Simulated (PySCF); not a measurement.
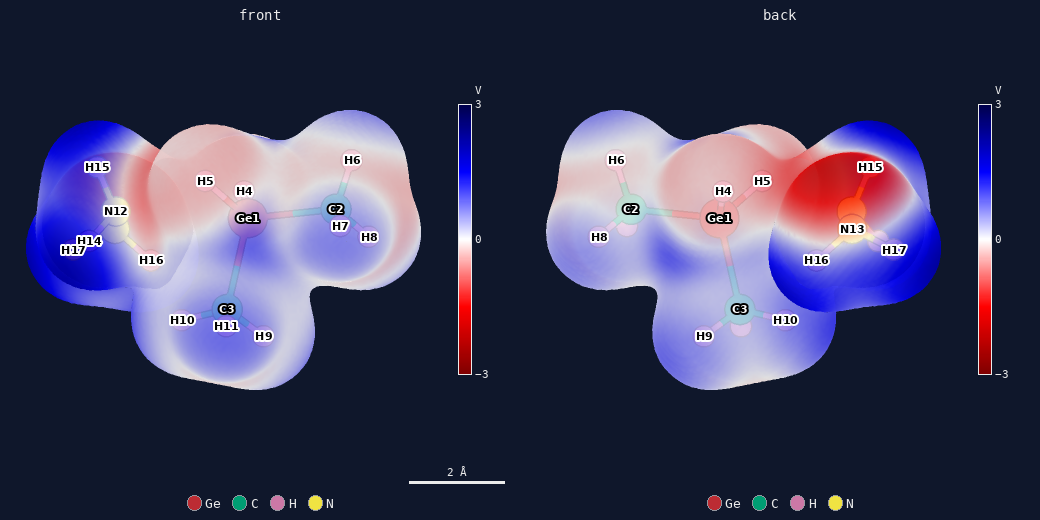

Figure. C2H8Ge···H4N2 (SMILES [CH3][GeH2][CH3].NN). The electrostatic potential painted on the density surface at 0.004 e/bohr³, seen from the front and from behind; red is negative and blue positive.

Geometry: GFN2-xTB.

Theory: PySCF, PBE0-D3(BJ)/def2-SVPD, SCF density, gas phase.

```json
{"atom": "Ge", "x (Å)": "-0.0369", "y (Å)": "0.7970", "z (Å)": "0.1253"}
{"atom": "C", "x (Å)": "1.5191", "y (Å)": "-0.4031", "z (Å)": "-0.1066"}
{"atom": "C", "x (Å)": "-1.6165", "y (Å)": "-0.3525", "z (Å)": "0.4001"}
{"atom": "H", "x (Å)": "-0.1642", "y (Å)": "1.6525", "z (Å)": "-1.0960"}
{"atom": "H", "x (Å)": "0.2178", "y (Å)": "1.6720", "z (Å)": "1.3173"}
{"atom": "H", "x (Å)": "2.4315", "y (Å)": "0.1559", "z (Å)": "-0.2959"}
{"atom": "H", "x (Å)": "1.6789", "y (Å)": "-1.0093", "z (Å)": "0.7819"}
{"atom": "H", "x (Å)": "1.3667", "y (Å)": "-1.0796", "z (Å)": "-0.9447"}
{"atom": "H", "x (Å)": "-1.6821", "y (Å)": "-1.0886", "z (Å)": "-0.3974"}
{"atom": "H", "x (Å)": "-2.5449", "y (Å)": "0.2062", "z (Å)": "0.4207"}
{"atom": "H", "x (Å)": "-1.5282", "y (Å)": "-0.8896", "z (Å)": "1.3411"}
{"atom": "N", "x (Å)": "-2.1004", "y (Å)": "2.9281", "z (Å)": "0.4084"}
{"atom": "N", "x (Å)": "-2.8198", "y (Å)": "3.0594", "z (Å)": "-0.8170"}
{"atom": "H", "x (Å)": "-2.6944", "y (Å)": "2.6549", "z (Å)": "1.1925"}
{"atom": "H", "x (Å)": "-1.6907", "y (Å)": "3.8323", "z (Å)": "0.6262"}
{"atom": "H", "x (Å)": "-2.8336", "y (Å)": "2.1492", "z (Å)": "-1.2684"}
{"atom": "H", "x (Å)": "-3.7825", "y (Å)": "3.3672", "z (Å)": "-0.6770"}
```

Q: Describe the electrostatic potential map.

A: The most negative region (about −1.9 V, or −44 kcal/mol for a unit charge) lies over N13, the most positive (about +2.1 V, or +48 kcal/mol for a unit charge) over H14 and H17. N13 is a likely acceptor of a hydrogen bond.

The PySCF run behind this (17 atoms in its input) needed 34 s (wall time) on one thread of Intel Xeon 6975P-C, with a peak memory of 0.79 GiB. The host was shared, so the time is rough.
